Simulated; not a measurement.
**Geometry relaxation of SiPH5O2**

- system: SiPH5O2, SMILES O[SiH2]OP
- method: B3LYP/def2-SVP, RKS

The geometry comes from this level: PBE0-D4/def2-TZVP. Figures and captions count atoms from 1; the log counts them from 0 in places.

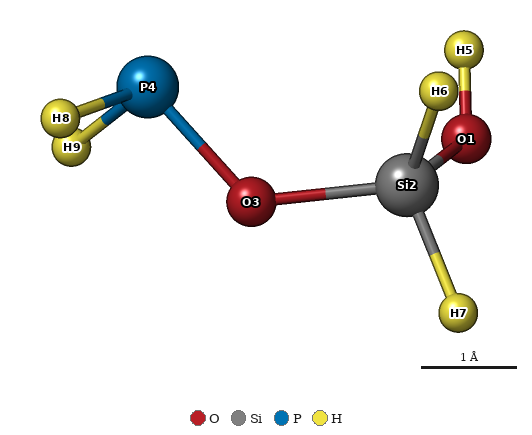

*The input geometry (ball-and-stick view, seen at a tilt; atoms are numbered from 1 in the order of the input).*

Bond lengths as drawn: H–O 0.96 Å, H–P 1.42 Å, H–Si 1.47 to 1.49 Å, O–P 1.65 Å and O–Si 1.64 to 1.65 Å.

### Key numbers

```json
{"quantity": "outcome", "value": "converged"}
{"quantity": "total energy", "value": "−784.096113 hartree"}
{"quantity": "basis functions", "value": "89"}
{"quantity": "largest force", "value": "0.012 eV/Å"}
{"quantity": "SCF solution under orbital rotations", "value": "stable"}
{"quantity": "dipole moment", "value": "1.60 D"}
{"quantity": "hardware", "value": "1 thread of Arm Neoverse V1, 24 GiB of memory available, shared host"}
{"quantity": "wall time", "value": "26 s"}
{"quantity": "peak memory", "value": "0.17 GiB"}
```

### Input file
```yaml
basis:
  gaussian:
    orbitals: def2-SVP
crystal:
  periodic: [false, false, false]
  atoms:
    - symbol: O
      position_ang: [-0.307900, 1.144300, -1.642900]
    - symbol: Si
      position_ang: [0.817700, 0.562000, -0.606400]
    - symbol: O
      position_ang: [0.302400, -0.778100, 0.201800]
    - symbol: P
      position_ang: [-0.942200, -0.834900, 1.277600]
    - symbol: H
      position_ang: [-0.998700, 1.706900, -1.290600]
    - symbol: H
      position_ang: [1.170600, 1.605300, 0.391300]
    - symbol: H
      position_ang: [1.964500, 0.123500, -1.421100]
    - symbol: H
      position_ang: [-0.305900, -1.590900, 2.302600]
    - symbol: H
      position_ang: [-1.612000, -1.984300, 0.770600]
hamiltonian:
  xc: {name: B3LYP}
relax: {}
```

Command:
```bash
dft run in.yaml --threads 1 --pin off --max-ram 3480MiB --events-out events.jsonl --progress --plain --runs-dir runs
```

### Log
```
The last accepted step is kept in runs//last_step.txt (removed where the run ends without a failure and the disk answers)
Functional definition: B3LYP
  name "B3LYP"
  parameter a0 = 0.2
  parameter ax = 0.72
  parameter ac = 0.81
  exchange = (1 - a0 - ax)*slater_x + ax*b88_x + a0*exact_x
  correlation = (1 - ac)*vwn_rpa_c + ac*lyp_c
900 factors; integrals over basis functions are off by at most 3.0e-4 eV
mean field evaluation 1: about -21329.1825 eV, gradient 6.5e1 eV
mean field evaluation 2: about -21314.0820 eV, gradient 1.1e2 eV
mean field evaluation 4: about -21336.2437 eV, gradient 5.6e0 eV
mean field evaluation 8: about -21336.2974 eV, gradient 2.0e-2 eV
mean field -21336.29738662 eV, -784.0944666963 hartree, gradient 3.2e-5 eV, S^2 0.000000; 0 other end points of the search recorded, 0 dependent functions left out
the calculation of the forces begins
reference -21336.29762775 eV, -784.0944755578 hartree; 25, 25 occupied and 64, 64 virtual orbitals, 900 factors
relax step   1: F+E_penalty+E_count = -21336.29738662 eV  Δ(F+E_penalty+E_count) = +0.000e0 eV  max|allowed force component| = 8.172e-1 eV/Å  Δτ_max = 0.0000 Å  (23 SCF iters, accepted)
these checks for a lower state are left out or cut short: starts, cluster_reference, orbital_swaps, neighbouring_geometries, increment
900 factors; integrals over basis functions are off by at most 3.0e-4 eV
mean field evaluation 16: about -21336.3309 eV, gradient 4.3e-3 eV
mean field -21336.32883735 eV, -784.0956224895 hartree, gradient 1.4e-5 eV, S^2 0.000000; 0 other end points of the search recorded, 0 dependent functions left out
the calculation of the forces begins
reference -21336.32907992 eV, -784.0956314036 hartree; 25, 25 occupied and 64, 64 virtual orbitals, 900 factors
relax step   2: F+E_penalty+E_count = -21336.32883735 eV  Δ(F+E_penalty+E_count) = -3.145e-2 eV  max|allowed force component| = 4.745e-1 eV/Å  Δτ_max = 0.0312 Å  (25 SCF iters, accepted)
these checks for a lower state are left out or cut short: starts, cluster_reference, orbital_swaps, neighbouring_geometries, increment
900 factors; integrals over basis functions are off by at most 3.0e-4 eV
mean field -21336.34047862 eV, -784.0960502984 hartree, gradient 1.8e-5 eV, S^2 0.000000; 0 other end points of the search recorded, 0 dependent functions left out
the calculation of the forces begins
reference -21336.34072215 eV, -784.0960592479 hartree; 25, 25 occupied and 64, 64 virtual orbitals, 900 factors
relax step   3: F+E_penalty+E_count = -21336.34047862 eV  Δ(F+E_penalty+E_count) = -1.164e-2 eV  max|allowed force component| = 7.437e-2 eV/Å  Δτ_max = 0.0268 Å  (24 SCF iters, accepted)
these checks for a lower state are left out or cut short: starts, cluster_reference, orbital_swaps, neighbouring_geometries, increment
900 factors; integrals over basis functions are off by at most 3.0e-4 eV
mean field -21336.34105241 eV, -784.0960713847 hartree, gradient 3.1e-5 eV, S^2 0.000000; 0 other end points of the search recorded, 0 dependent functions left out
the calculation of the forces begins
reference -21336.34129606 eV, -784.0960803386 hartree; 25, 25 occupied and 64, 64 virtual orbitals, 900 factors
relax step   4: F+E_penalty+E_count = -21336.34105241 eV  Δ(F+E_penalty+E_count) = -5.738e-4 eV  max|allowed force component| = 5.442e-2 eV/Å  Δτ_max = 0.0070 Å  (24 SCF iters, accepted)
these checks for a lower state are left out or cut short: starts, cluster_reference, orbital_swaps, neighbouring_geometries, increment
900 factors; integrals over basis functions are off by at most 3.0e-4 eV
mean field evaluation 32: about -21336.3414 eV, gradient 1.9e-2 eV
mean field -21336.34143669 eV, -784.0960855068 hartree, gradient 3.1e-5 eV, S^2 0.000000; 0 other end points of the search recorded, 0 dependent functions left out
the calculation of the forces begins
reference -21336.34168042 eV, -784.0960944636 hartree; 25, 25 occupied and 64, 64 virtual orbitals, 900 factors
relax step   5: F+E_penalty+E_count = -21336.34143669 eV  Δ(F+E_penalty+E_count) = -3.843e-4 eV  max|allowed force component| = 4.398e-2 eV/Å  Δτ_max = 0.0074 Å  (23 SCF iters, accepted)
these checks for a lower state are left out or cut short: starts, cluster_reference, orbital_swaps, neighbouring_geometries, increment
900 factors; integrals over basis functions are off by at most 3.0e-4 eV
mean field -21336.34187073 eV, -784.0961014575 hartree, gradient 1.4e-5 eV, S^2 0.000000; 0 other end points of the search recorded, 0 dependent functions left out
the calculation of the forces begins
reference -21336.34211491 eV, -784.0961104309 hartree; 25, 25 occupied and 64, 64 virtual orbitals, 900 factors
relax step   6: F+E_penalty+E_count = -21336.34187073 eV  Δ(F+E_penalty+E_count) = -4.340e-4 eV  max|allowed force component| = 2.651e-2 eV/Å  Δτ_max = 0.0258 Å  (24 SCF iters, accepted)
these checks for a lower state are left out or cut short: starts, cluster_reference, orbital_swaps, neighbouring_geometries, increment
900 factors; integrals over basis functions are off by at most 3.0e-4 eV
mean field -21336.34193549 eV, -784.0961038373 hartree, gradient 1.1e-5 eV, S^2 0.000000; 0 other end points of the search recorded, 0 dependent functions left out
the calculation of the forces begins
reference -21336.34217964 eV, -784.0961128097 hartree; 25, 25 occupied and 64, 64 virtual orbitals, 900 factors
relax step   7: F+E_penalty+E_count = -21336.34193549 eV  Δ(F+E_penalty+E_count) = -6.476e-5 eV  max|allowed force component| = 8.559e-3 eV/Å  Δτ_max = 0.0037 Å  (22 SCF iters, accepted)
```

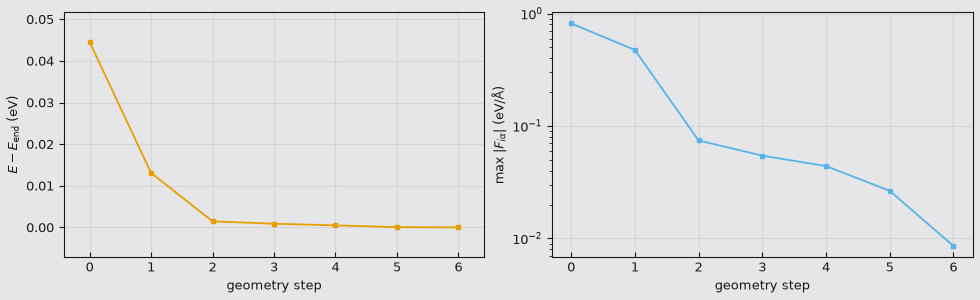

*Progress of the relaxation, step by step (the first geometry is step 0 here and step 1 in the log).*

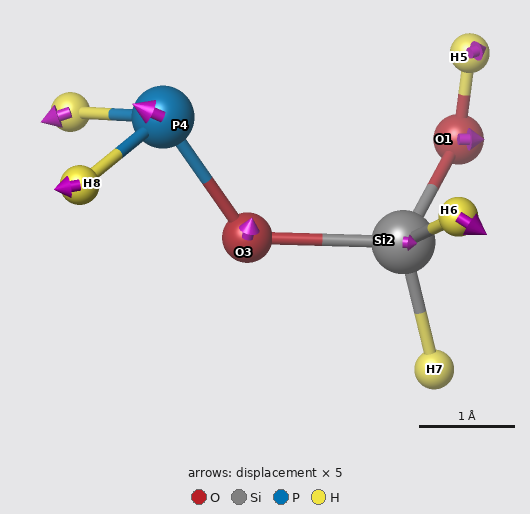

*The starting structure with the displacements as pink arrows, magnified 5 times (ball-and-stick view, seen at a tilt). The two geometries are laid on each other by the best rigid fit.*

The energy falls by 0.045 eV in 6 geometry steps. The largest force component goes from 0.82 to 0.0086 eV/Å. The largest moves after the best rigid fit, 0.072 Å, are those of P4 and H6. By element the largest moves are P 0.072 Å, H 0.072 Å, O 0.057 Å, Si 0.030 Å. Among the contacts that change: O3–P4 1.646 → 1.674 Å, O1–Si2 1.637 → 1.661 Å, Si2–O3 1.648 → 1.670 Å, P4–H8 1.424 → 1.435 Å. Among the angles that change: Si2–O3–P4 125.8° → 129.9°. (Atoms are counted from 1 in the order of the input.)

```
900 factors; integrals over basis functions are off by at most 3.0e-4 eV
mean field -21336.34193549 eV, -784.0961038373 hartree, gradient 1.1e-5 eV, S^2 0.000000; 1 other end points of the search recorded, 0 dependent functions left out
the calculation of the forces begins
reference -21336.34217964 eV, -784.0961128097 hartree; 25, 25 occupied and 64, 64 virtual orbitals, 900 factors
Total energy: -21336.34217964 eV, -784.0961128097 hartree
Atom 0 at    -0.294926     1.186240    -1.679192 Å, force    -0.003217     0.004426     0.003657 eV/Å
Atom 1 at     0.831048     0.587520    -0.615138 Å, force     0.008559    -0.004549    -0.006891 eV/Å
Atom 2 at     0.274515    -0.744579     0.225078 Å, force     0.002360     0.001768    -0.001922 eV/Å
Atom 3 at    -0.983700    -0.874802     1.320788 Å, force    -0.004410    -0.002470     0.004604 eV/Å
Atom 4 at    -1.006322     1.733418    -1.326475 Å, force    -0.000830    -0.000415    -0.000219 eV/Å
Atom 5 at     1.225083     1.642966     0.364111 Å, force    -0.004788    -0.000847     0.001143 eV/Å
Atom 6 at     1.968489     0.110477    -1.427561 Å, force     0.001700    -0.001158     0.000212 eV/Å
Atom 7 at    -0.311848    -1.638766     2.332108 Å, force    -0.000338     0.002368     0.000483 eV/Å
Atom 8 at    -1.613838    -2.048673     0.789182 Å, force     0.000964     0.000878    -0.001068 eV/Å
Dipole moment:    -0.202447     0.125831     0.234076 e Å
```

### Trajectory as extended XYZ (Å, eV, eV/Å), 7 frames, from step=1 to step=7
```
9
Properties=species:S:1:pos:R:3:forces:R:3 step=1 energy=-21336.29739
O    -0.3079    1.1443   -1.6429   -0.3207   0.1154  -0.5615
Si    0.8177    0.5620   -0.6064    0.8172   0.2921  -0.0796
O     0.3024   -0.7781    0.2018    0.3315  -0.4728  -0.1493
P    -0.9422   -0.8349    1.2776   -0.6377   0.0836   0.5192
H    -0.9987    1.7069   -1.2906   -0.2574   0.1873   0.0743
H     1.1706    1.6053    0.3913    0.0634   0.0951   0.0808
H     1.9645    0.1235   -1.4211    0.0865  -0.0022  -0.0314
H    -0.3059   -1.5909    2.3026    0.0530  -0.1209   0.1842
H    -1.6120   -1.9843    0.7706   -0.1357  -0.1776  -0.0367
9
Properties=species:S:1:pos:R:3:forces:R:3 step=2 energy=-21336.32884
O    -0.3082    1.1573   -1.6570   -0.2260   0.1068  -0.2796
Si    0.8247    0.5700   -0.6147    0.4745   0.1888   0.0095
O     0.3014   -0.7758    0.2039    0.1539  -0.2749  -0.0644
P    -0.9502   -0.8515    1.2905   -0.3945   0.0573   0.3186
H    -1.0048    1.7210   -1.3052   -0.0627   0.0350   0.0163
H     1.1904    1.6178    0.3821    0.0131   0.0207   0.0162
H     1.9783    0.1331   -1.4267    0.0010  -0.0138  -0.0121
H    -0.3161   -1.6115    2.3235    0.0524  -0.0498   0.0344
H    -1.6270   -2.0066    0.7865   -0.0116  -0.0701  -0.0389
9
Properties=species:S:1:pos:R:3:forces:R:3 step=3 energy=-21336.34048
O    -0.3051    1.1712   -1.6707   -0.0241   0.0297  -0.0209
Si    0.8326    0.5798   -0.6165    0.0243  -0.0126   0.0362
O     0.2933   -0.7699    0.2130    0.0333   0.0593  -0.0470
P    -0.9675   -0.8600    1.3090   -0.0478  -0.0744   0.0629
H    -1.0090    1.7308   -1.3211    0.0282  -0.0289   0.0027
H     1.2069    1.6310    0.3769   -0.0021  -0.0144  -0.0218
H     1.9800    0.1282   -1.4310   -0.0196  -0.0043   0.0073
H    -0.3162   -1.6309    2.3298   -0.0003   0.0228  -0.0104
H    -1.6266   -2.0262    0.7934    0.0079   0.0228  -0.0090
9
Properties=species:S:1:pos:R:3:forces:R:3 step=4 energy=-21336.34105
O    -0.3029    1.1746   -1.6727    0.0072   0.0094  -0.0054
Si    0.8328    0.5822   -0.6154   -0.0113  -0.0358   0.0089
O     0.2911   -0.7663    0.2142   -0.0168   0.0544   0.0056
P    -0.9704   -0.8651    1.3128    0.0027  -0.0115  -0.0012
H    -1.0094    1.7298   -1.3225    0.0089  -0.0119   0.0089
H     1.2107    1.6338    0.3746   -0.0010  -0.0036  -0.0076
H     1.9769    0.1247   -1.4301   -0.0034  -0.0009   0.0016
H    -0.3134   -1.6312    2.3327   -0.0053  -0.0033  -0.0184
H    -1.6270   -2.0286    0.7893    0.0189   0.0031   0.0077
9
Properties=species:S:1:pos:R:3:forces:R:3 step=5 energy=-21336.34144
O    -0.3002    1.1785   -1.6748    0.0212  -0.0057  -0.0006
Si    0.8328    0.5839   -0.6152   -0.0214  -0.0329  -0.0091
O     0.2872   -0.7606    0.2167   -0.0440   0.0436   0.0338
P    -0.9746   -0.8668    1.3162    0.0385  -0.0053  -0.0362
H    -1.0091    1.7289   -1.3229   -0.0049   0.0012   0.0105
H     1.2144    1.6367    0.3710    0.0019   0.0050   0.0053
H     1.9746    0.1207   -1.4290    0.0048  -0.0008  -0.0034
H    -0.3137   -1.6347    2.3312    0.0031  -0.0022   0.0001
H    -1.6228   -2.0327    0.7897    0.0008  -0.0030  -0.0003
9
Properties=species:S:1:pos:R:3:forces:R:3 step=6 energy=-21336.34187
O    -0.2945    1.1877   -1.6798   -0.0005  -0.0016  -0.0005
Si    0.8313    0.5872   -0.6164   -0.0177   0.0121   0.0148
O     0.2726   -0.7419    0.2269    0.0257  -0.0096  -0.0265
P    -0.9841   -0.8764    1.3219   -0.0246   0.0016   0.0219
H    -1.0053    1.7358   -1.3269    0.0073  -0.0057  -0.0007
H     1.2232    1.6431    0.3631    0.0063   0.0013  -0.0013
H     1.9688    0.1080   -1.4272    0.0010  -0.0014  -0.0038
H    -0.3102   -1.6394    2.3332   -0.0059   0.0009  -0.0096
H    -1.6133   -2.0503    0.7881    0.0084   0.0022   0.0057
9
Properties=species:S:1:pos:R:3:forces:R:3 step=7 energy=-21336.34194
O    -0.2949    1.1862   -1.6792   -0.0032   0.0044   0.0037
Si    0.8310    0.5875   -0.6151    0.0086  -0.0045  -0.0069
O     0.2745   -0.7446    0.2251    0.0024   0.0018  -0.0019
P    -0.9837   -0.8748    1.3208   -0.0044  -0.0025   0.0046
H    -1.0063    1.7334   -1.3265   -0.0008  -0.0004  -0.0002
H     1.2251    1.6430    0.3641   -0.0048  -0.0008   0.0011
H     1.9685    0.1105   -1.4276    0.0017  -0.0012   0.0002
H    -0.3118   -1.6388    2.3321   -0.0003   0.0024   0.0005
H    -1.6138   -2.0487    0.7892    0.0010   0.0009  -0.0011
```
